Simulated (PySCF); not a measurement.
C₅H₇ClO

```xyz
14

C    -2.1847   -0.1567   -0.1854
C    -0.6817   -0.3255   -0.3660
C     0.1088    0.5416    0.5441
C     1.4470    0.5842    0.6202
C     2.2931   -0.2457   -0.2099
O     1.9865   -1.0393   -1.0440
Cl    4.0204    0.0265    0.1371
H    -2.7218   -0.8024   -0.8752
H    -2.4818   -0.4177    0.8280
H    -2.4822    0.8718   -0.3783
H    -0.3961   -0.1054   -1.3991
H    -0.3929   -1.3681   -0.2029
H    -0.4601    1.1912    1.1976
H     1.9448    1.2450    1.3117
```

Geometry: GFN2-xTB.

These are results of PySCF, PBE0/def2-SVPD, SCF density, gas phase, not measurements.

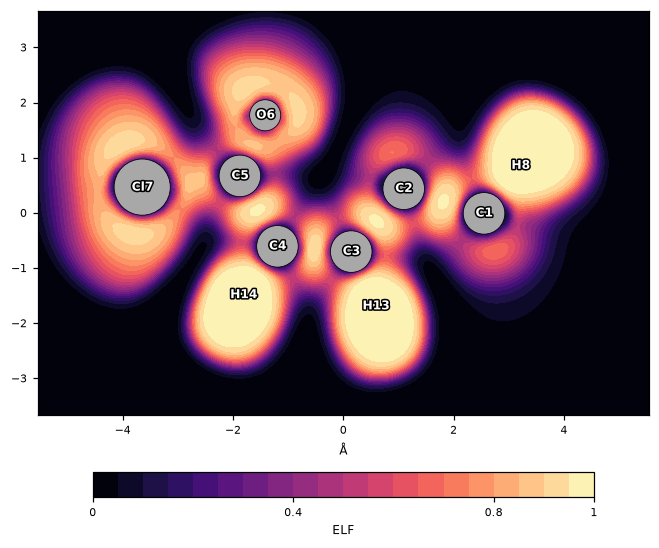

Figure 1. ELF on the plane of atoms C2, C3 and C4. Grey discs cover the atomic cores.

Question: Interpret the plot.

Answer:
- The plane passes through C, O, Cl and H nuclei.
- C–O (1.19 Å): the ELF peaks at about 0.85 between the atoms; a short, multiple covalent bond.
- C–C (1.34 Å): the ELF peaks at about 0.95 between the atoms; a short, multiple covalent bond.
- C–Cl (1.78 Å): the ELF peaks at about 0.85 between the atoms, as expected for localised, covalent bonding.
- C–H (1.08 Å): the ELF climbs to about 1 towards the hydrogen, as it does in any bond to H; an ordinary covalent bond to hydrogen.
- C–C (1.45 Å): the ELF peaks at about 0.95 between the atoms: localised, covalent bonding.
- The ELF also peaks beside Cl7 and O6, away from the bonds: lone-pair regions.

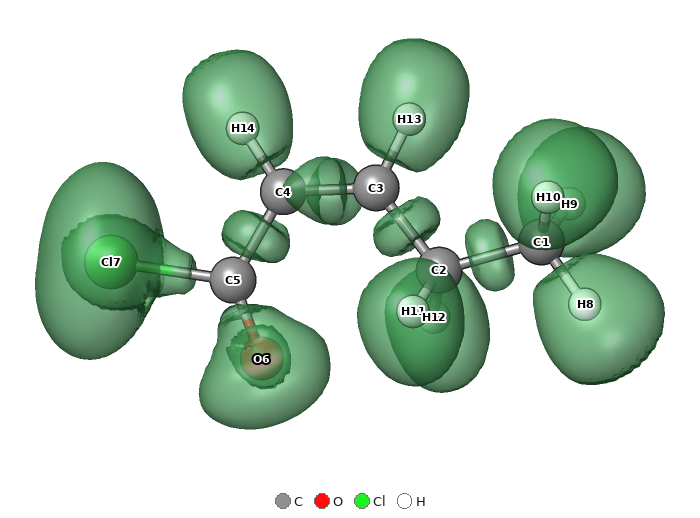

Figure 2. Isosurface of the electron localisation function at 0.75 (green), seen at an oblique angle. Core shells and regions of very low density are left out.

Question: Identify the bonds, lone pairs and shells in this picture.

Answer: The ELF exceeds this value in four regions between bonded C–C atoms (shared pairs), seven regions around hydrogen nuclei, one region on Cl in which the atom's valence shell and bonds are merged and one region on O in which the atom's valence shell and bonds are merged.

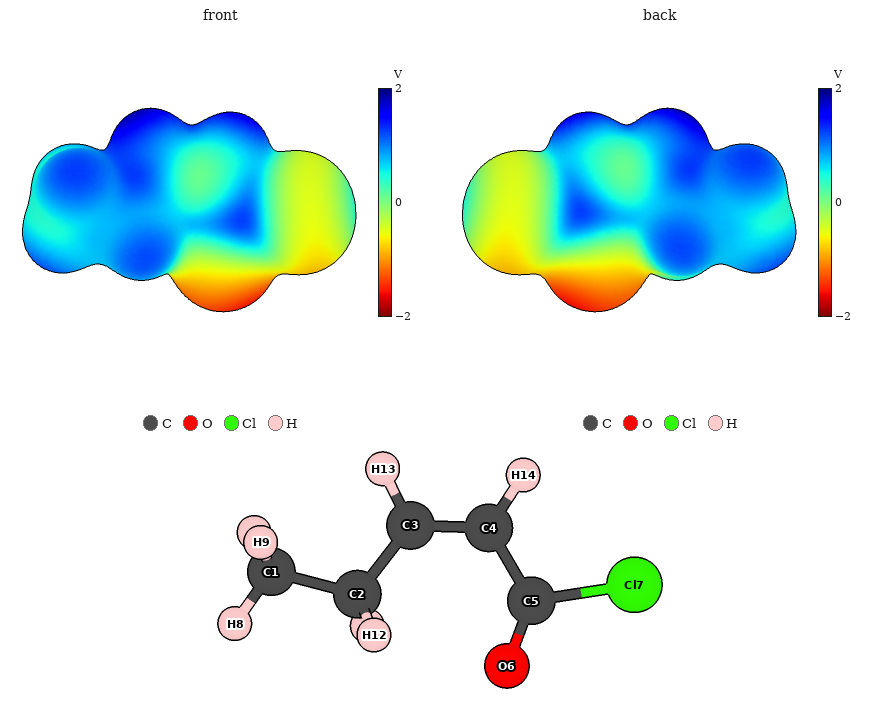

Figure 3. The electrostatic potential painted on the density surface at 0.004 e/bohr³, seen from the front and from behind; red is negative and blue positive. The bare structure is drawn below in the same view.

Question: Describe the electrostatic potential map.

Answer: The most negative region (about −1.6 V) lies over O6, the most positive (about +1.8 V) over H13. Cl7 shows a σ-hole: about +0.5 V at the tip opposite its bond, against about −0.5 V on its flanks. O6 is a likely acceptor of a hydrogen bond.

Question: How polar is the molecule by this calculation?

Answer: Its dipole moment is 3.65 D.

The TDDFT PBE0/def2-SVPD run behind this (14 atoms in its input) took 63 s on one thread of Arm Neoverse N1, with a peak memory of 0.77 GiB. The host was shared with other jobs, which can slow a run.
